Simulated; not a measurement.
# Single-point calculation, with input and output: C5H12Si

The run: single-point calculation of C5H12Si, SMILES C=C[Si](C)(C)C. Method and program: B2PLYP/def2-SVP, RKS.

The geometry was optimised with PBE0/def2-SVP.

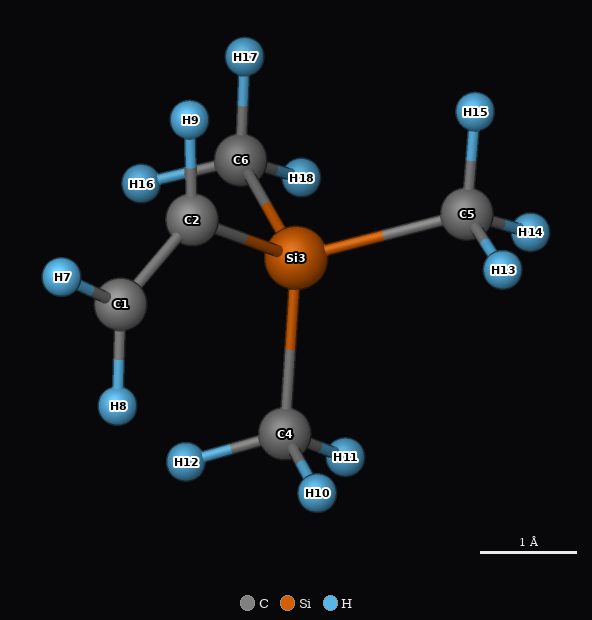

*The structure (ball-and-stick view, seen at a tilt; atoms are numbered from 1 in the order of the input).*

Input
```yaml
crystal:
  periodic: [false, false, false]
  atoms:
    - {symbol: C, position_ang: [-2.485393, -0.564097, 0.443197]}
    - {symbol: C, position_ang: [-1.609955, 0.039029, -0.370061]}
    - {symbol: Si, position_ang: [0.252107, 0.097357, -0.110119]}
    - {symbol: C, position_ang: [0.704673, -0.821578, 1.470149]}
    - {symbol: C, position_ang: [0.795711, 1.899149, 0.011576]}
    - {symbol: C, position_ang: [1.101040, -0.705562, -1.590466]}
    - {symbol: H, position_ang: [-3.563818, -0.568979, 0.245215]}
    - {symbol: H, position_ang: [-2.166665, -1.086688, 1.352817]}
    - {symbol: H, position_ang: [-2.017328, 0.539618, -1.261222]}
    - {symbol: H, position_ang: [0.224916, -0.368208, 2.352006]}
    - {symbol: H, position_ang: [1.794119, -0.794539, 1.632294]}
    - {symbol: H, position_ang: [0.400729, -1.879300, 1.422935]}
    - {symbol: H, position_ang: [0.321515, 2.399457, 0.870584]}
    - {symbol: H, position_ang: [1.888227, 1.975359, 0.134299]}
    - {symbol: H, position_ang: [0.521051, 2.459264, -0.896575]}
    - {symbol: H, position_ang: [0.809862, -1.763165, -1.689247]}
    - {symbol: H, position_ang: [0.831629, -0.194281, -2.528504]}
    - {symbol: H, position_ang: [2.197541, -0.662816, -1.488887]}
basis:
  gaussian:
    orbitals: def2-SVP
magnetization:
  spin_polarized: false
hamiltonian:
  xc: {name: B2PLYP}
correlation:
  frozen_orbitals: {C: 1, H: 0, Si: 5}
```

Machine: 8 threads of Arm Neoverse V2, 24 GiB of memory available, shared host.

Launched with:
```bash
dft run in.yaml --threads 8 --pin off --max-ram 17400MiB --events-out events.jsonl --progress --plain --runs-dir runs
```

Log
```
Functional definition: B2PLYP
  name "B2PLYP"
  parameter a = 0.53
  parameter c = 0.27
  exchange = (1 - a)*b88_x + a*exact_x
  correlation = (1 - c)*lyp_c + c*(mp2_os + mp2_ss)
1526 factors; integrals over basis functions are off by at most 1.2e-3 eV
mean field evaluation 1: about -13226.6785 eV, gradient 5.7e1 eV
mean field evaluation 2: about -13227.2525 eV, gradient 5.7e1 eV
mean field evaluation 4: about -13235.1767 eV, gradient 1.9e0 eV
mean field evaluation 8: about -13235.1989 eV, gradient 2.4e-1 eV
mean field evaluation 16: about -13235.1991 eV, gradient 4.2e-5 eV
mean field -13235.19908773 eV, -486.3845953340 hartree, gradient 3.7e-6 eV, S^2 0.000000; 0 other end points of the search recorded, 0 dependent functions left out
10 core orbitals not correlated: weight in the atoms' cores, before any rotation towards them, 1.000 or more for the frozen orbitals, at most 0.000 for the correlated occupied ones
reference -13235.19927105 eV, -486.3846020708 hartree; 18, 18 occupied and 120, 120 virtual orbitals, 1526 factors
second order -26.81421329 eV of doubles, -0.00000000 eV of singles
Total energy: -13242.43910864 eV, -486.6506611948 hartree
```

Key numbers

| quantity | value |
| --- | --- |
| outcome | converged |
| total energy | −486.650661 hartree |
| SCF energy | −486.384602 hartree |
| basis functions | 148 |
| SCF solution under orbital rotations | stable |
| wall time | 2 s (CPU time 14 s) |
| peak memory | 0.38 GiB |
